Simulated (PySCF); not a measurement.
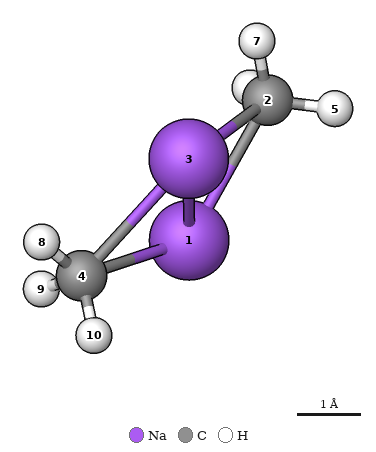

Starting structure of C₂H₆Na₂. The picture is a ball-and-stick view, seen from a free direction.

The start comes from GFN2-xTB.

All numbers below come from PBE0-D3(BJ)/def2-SVP geometry optimisation, gas phase (PySCF 2.14.0, density-fitted response routines).

```xyz
10

Na   -1.3856    0.3566   -0.0819
C    -0.1211    0.0684    2.1890
Na    1.4177    0.2749    0.0656
C     0.1224   -0.0661   -2.1892
H    -0.2019    0.9587    2.8119
H    -0.9802   -0.5579    2.4510
H     0.7436   -0.4827    2.5737
H     0.9935   -0.6734   -2.4531
H    -0.7355   -0.6687   -2.5056
H     0.1471    0.7902   -2.8614
```

Q: Predict the outcome.

A: After 10 geometry steps the energy has fallen by 4.22 kcal/mol. The largest force component goes from 1.2 to 0.0068 eV/Å. The largest moves after the best rigid fit, 0.36 Å, are those of H5 and H10. Largest moves by element: H 0.36 Å, Na 0.35 Å, C 0.11 Å. Near-neighbour distances that change, for instance: C2–Na3 2.630 → 2.471 Å, Na1–C2 2.615 → 2.467 Å, Na1–Na3 2.808 → 2.660 Å, C2–H5 1.090 → 1.111 Å. Among the angles between lasting bonds that change: Na3–C4–H9 135.0° → 142.7°, Na1–C2–H7 137.9° → 145.0°, Na3–C4–H10 114.7° → 108.9°. The run took about 28 core-seconds on a shared host.

Step by step:

```
step  E − E(0), kcal/mol  largest force component, eV/Å
   0                0.00                         1.2108
   1               -1.48                         0.4182
   2               -3.00                         0.2661
   3               -3.42                         0.1821
   4               -3.86                         0.1883
   5               -4.02                         0.0970
   6               -4.10                         0.0658
   7               -4.14                         0.0389
   8               -4.19                         0.0508
   9               -4.22                         0.0328
  10               -4.22                         0.0068
```

The structure at the end:

```xyz
10

Na   -1.3260    0.0147   -0.0695
C    -0.1092    0.0648    2.0753
Na    1.3293   -0.0644    0.0704
C     0.1092   -0.0602   -2.0756
H    -0.2468    1.0897    2.4807
H    -0.9345   -0.5225    2.5347
H     0.7778   -0.3159    2.6291
H     0.9577   -0.6371   -2.5052
H    -0.7619   -0.5127   -2.5992
H     0.2045    0.9436   -2.5407
```

After the run, drawn alike:

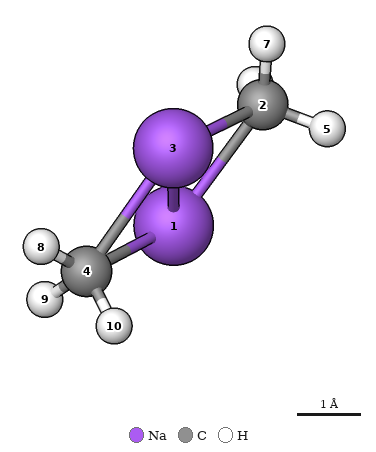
